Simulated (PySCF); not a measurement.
# S2F2 (Difluorodisulfane) at 6 levels

We compute a comparison of 6 runs (SVWN5/STO-6G, BCCD(T)/STO-6G, CCSDT(Q)/STO-6G, CCSDT/STO-6G, NEVPT2(2,2)/STO-6G, QCISD(T)/STO-6G) of S2F2 (Difluorodisulfane). 

Program for the calculation: PySCF 2.14.0.

17 further runs of the same task are left out: 5 that didn't finish, 12 set aside as unsound or not needed.

### 1 Starting point

S2F2: 4 atoms, total charge 0, spin state singlet. As SMILES, `FSSF`. The shape is that of a GFN2-xTB optimisation.

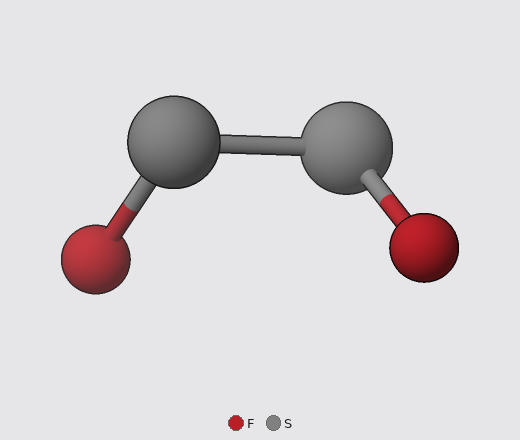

Viewed from a chosen angle; fluorine red, sulfur grey.

### 2 A single-point energy at SVWN5/STO-6G (run 1)

run.py

```python
# Difluorodisulfane
from pyscf import gto, dft

mol = gto.Mole()
mol.atom = 'F -1.807340 -0.221690 -0.627860; S -0.459150 0.805490 -0.623660; S 1.055580 -0.303530 -0.217800; F 1.210900 -0.280260 1.469320'
mol.verbose = 3
mol.charge = 0
mol.basis = 'sto-6g'
mol.spin = 0
mol.max_memory = 1860
mol.build()

mf = dft.RKS(mol)
mf.xc = 'svwn'
mf.conv_tol = 1e-10
mf.grids.level = 5
mf.kernel()
if not mf.converged:
    mf = mf.newton().run(mf.mo_coeff, mf.mo_occ)

etot = mf.e_tot
print('E = %.10f Eh' % etot)
```

On the command line:

```bash
$ OMP_NUM_THREADS=1 python run.py
```

The log of the run:

```text
converged SCF energy = -988.013488209657
E = -988.0134882097 Eh
```

Wall time 3 s (1 thread of Intel Xeon 6975P-C (Granite Rapids), shared host); peak memory 0.15 GiB.

### 3 A single-point energy at BCCD(T)/STO-6G (run 2)

calc.py

```python
from pyscf import gto, scf, cc
from pyscf.cc.bccd import bccd_kernel_

mol = gto.Mole()
mol.atom = '''
F     -3.415378    -0.418933    -1.186483
S     -0.867668     1.522155    -1.178547
S      1.994757    -0.573589    -0.411582
F      2.288269    -0.529615     2.776612
'''
mol.basis = 'sto-6g'
mol.max_memory = 1860
mol.verbose = 3
mol.unit = 'bohr'
mol.build()

myscf = scf.RHF(mol)
myscf.conv_tol = 1e-10
myscf.kernel()
if not myscf.converged:
    myscf = myscf.newton().run(myscf.mo_coeff, myscf.mo_occ)

mycc = cc.CCSD(myscf, frozen=12).run()
mycc = bccd_kernel_(mycc, diis=True)
e_t = mycc.ccsd_t()
energy = mycc.e_tot + e_t
print('E = %.10f Eh' % energy)
```

On the command line:

```bash
$ OMP_NUM_THREADS=1 python calc.py
```

The log of the run:

```text
converged SCF energy = -990.172915556243
E(CCSD) = -990.2918539599204  E_corr = -0.11893840367736
BCCD loop starts.

[... 25 lines left out ...]
CCSD converged
[... 24 lines left out ...]
CCSD converged
[... 22 lines left out ...]
CCSD converged
[... 3 lines left out ...]
******** <class 'pyscf.cc.ccsd.CCSD'> ********
CC2 = 0
CCSD nocc = 13, nmo = 16
frozen orbitals 12
max_cycle = 50
direct = 0
conv_tol = 1e-07
conv_tol_normt = 1e-05
diis_space = 6
diis_start_cycle = 0
diis_start_energy_diff = 1e+09
Init E_corr(CCSD) = -0.122479956934342
cycle = 1  E_corr(CCSD) = -0.122479698099282  dE = 2.5883506e-07  norm(t1,t2) = 1.0365e-05
cycle = 2  E_corr(CCSD) = -0.122479832205876  dE = -1.34106594e-07  norm(t1,t2) = 1.60904e-06
cycle = 3  E_corr(CCSD) = -0.122479848680228  dE = -1.64743522e-08  norm(t1,t2) = 8.17243e-07
CCSD converged
E(CCSD) = -990.2912755442421  E_corr = -0.1224798486802283
BCC iter:    3  E:    -990.291275544242  dE:   -6.026e-08  |t1|:    1.433e-06
CCSD(T) correction = -0.00261450416173139
E = -990.2938900484 Eh
```

Wall time 1.2 s (1 thread of Intel Xeon 6975P-C (Granite Rapids), shared host); peak memory 0.1 GiB.

Runs 3 to 5 aren't shown in full; the table further down has their settings and results.

### 4 A single-point energy at QCISD(T)/STO-6G (run 6)

run.py

```python
from pyscf import gto, cc

mol = gto.Mole()
mol.atom = 'F -1.807340 -0.221690 -0.627860; S -0.459150 0.805490 -0.623660; S 1.055580 -0.303530 -0.217800; F 1.210900 -0.280260 1.469320'
mol.spin = 0
mol.max_memory = 1860
mol.basis = 'sto-6g'
mol.verbose = 3
mol.build()

mf = mol.RHF()
mf.conv_tol = 1e-10
mf.kernel()
if not mf.converged:
    mf = mf.newton().run(mf.mo_coeff, mf.mo_occ)

mycc = cc.QCISD(mf, frozen=12)
mycc.kernel()
e_t = mycc.qcisd_t()
e_final = mycc.e_tot + e_t
print('Final energy', e_final)
```

On the command line:

```bash
$ OMP_NUM_THREADS=1 python run.py
```

The log of the run:

```text
converged SCF energy = -990.172915505124
E(QCISD) = -990.29242553803  E_corr = -0.1195100329059038
QCISD(T) correction = -0.00194205487524538
Final energy -990.2943675929052
```

Wall time 0.93 s (1 thread of Intel Xeon 6975P-C (Granite Rapids), shared host); peak memory 0.12 GiB.

### 5 The series

| run | level | integration grid | frozen core orbitals | energy (Eh) | dipole moment (D) of the reference | HOMO energy (eV) | LUMO energy (eV) | wall time |
| --- | --- | --- | --- | --- | --- | --- | --- | --- |
| 1 | SVWN5/STO-6G | 5 | – | -988.013488 | 0.47 | -1.90 | 2.45 | 3 s |
| 2 | BCCD(T)/STO-6G | – | 12 | -990.293890 | – | – | – | 1.2 s |
| 3 | CCSDT(Q)/STO-6G | – | 12 | -990.295017 | 0.68 | -8.05 | 8.73 | 6.3 s |
| 4 | CCSDT/STO-6G | – | 12 | -990.294929 | 0.68 | -8.05 | 8.73 | 3.3 s |
| 5 | NEVPT2(2,2)/STO-6G | – | – | -990.270680 | 0.68 | -8.05 | 8.73 | 1.2 s |
| 6 | QCISD(T)/STO-6G | – | 12 | -990.294368 | 0.68 | -8.05 | 8.73 | 0.93 s |

### 6 Results

| quantity | value |
| --- | --- |
| run 6: total energy | -990.29437 Eh |
| run 6: dipole moment (Hartree–Fock density) | 0.68 D |
| run 6: HOMO energy (Hartree–Fock orbitals) | -8.05 eV |
| run 6: LUMO energy (Hartree–Fock orbitals) | 8.73 eV |
| run 6: HOMO–LUMO gap (Hartree–Fock orbitals) | 16.79 eV |
| run 6: correlation energy (12 core orbitals frozen) | -121.5 mEh |
| run 6: (T) correction | -1.94 mEh |
| run 6: T1 diagnostic | 0.012 |

In words: In runs 1, 2, 3, 4, 5, 6 the basis is minimal, so the values are rough. All runs together took 16 s, the longest 6.3 s.
